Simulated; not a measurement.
# Formation energy of Y_Al in AlN

Y on an Al site (Y_Al) in AlN (F4̄3m), in a supercell of 54 atoms. The total energies were computed with r²SCAN. Formation energies are given with chemical potentials of the pure elements. For Al that is the Al-rich limit. Other conditions shift all charge states alike, by an amount that depends on the compounds of Y too. The solid line is the lowest formation energy, dotted lines continue each charge state, and the slope is the charge.

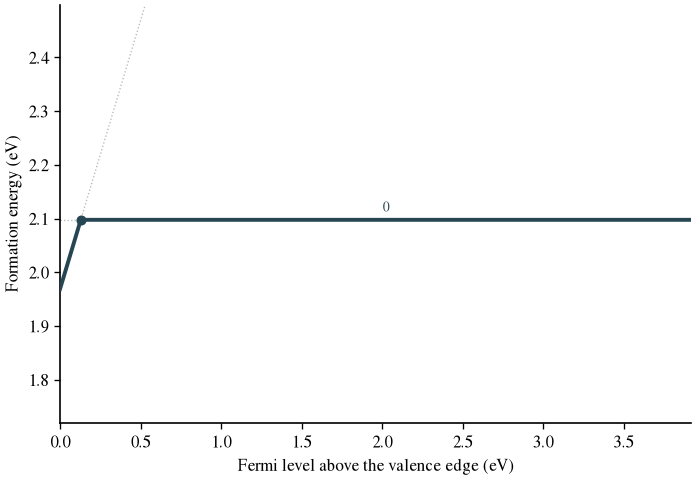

From the valence edge to the conduction edge the lowest charge state goes +1 → 0. The transition level is ε(+1/0) = 0.13 eV above the valence edge. ε(+1/0) lies so close to a band edge that a cell of 54 atoms can't tell it from a shallow level.

| charge state | formation energy at the valence edge (eV) | at the conduction edge (eV) |
| --- | --- | --- |
| +1 | 1.97 | 5.89 |
| 0 | 2.10 | 2.10 |

Charge states from +1 to −1 were run. In charge state −1 carriers would sit in a band of the host, so it is left out. The corrections for finite cell size reach 0.63 eV. The gap is 3.92 eV in r²SCAN, as a rule still less than the measured one. The chemical potential of Y is that of the pure element; where a compound with the host's elements holds it more firmly, the true limit is lower, which raises all these energies alike and leaves the levels alone. The host's structure is taken as given; whether AlN has it at room conditions isn't tested.

Wall times in the study that this comes from, which may hold more runs than are used here, all on 4 threads of Arm Neoverse V1, shared host:

| run | level | formula | atoms | charge | k-mesh | cutoff | runs | wall time |
| --- | --- | --- | --- | --- | --- | --- | --- | --- |
| relaxation of atoms | r2SCAN, spin-polarised | YAl26N27 | 54 | -1 | 1×1×1 | 500 eV | 1 | 2.7 min |
| relaxation of atoms | r2SCAN | YAl26N27 | 54 | 0 | 1×1×1 | 500 eV | 1 | 64 s |
| relaxation of atoms | r2SCAN, spin-polarised | YAl26N27 | 54 | +1 | 1×1×1 | 500 eV | 1 | 3.4 min |
| relaxation of atoms and bands | r2SCAN | AlN | 2 | 0 | 3×3×3 | 500 eV | 1 | 2.3 s |
| SCF and fields at the nuclei, from a saved state | r2SCAN, spin-polarised | YAl26N27 | 54 | -1 | 2×2×2 | 500 eV | 1 | 2.2 min |
| SCF, from a saved state | r2SCAN | YAl26N27 | 54 | 0 | 2×2×2 | 500 eV | 3 | 39 to 47 s each |
| SCF and fields at the nuclei, from a saved state | r2SCAN, spin-polarised | YAl26N27 | 54 | +1 | 2×2×2 | 500 eV | 1 | 1.9 min |
| SCF and bands | r2SCAN | AlN | 2 | 0 | 6×6×6 | 500 eV | 1 | 1.7 s |
| place-levels (post-processing) | r2SCAN | YAl26N27 | 54 | 0 | – | – | 1 | 0.34 s |

Each time is that of one step. Some steps read the files of earlier runs, which need not all be listed here.
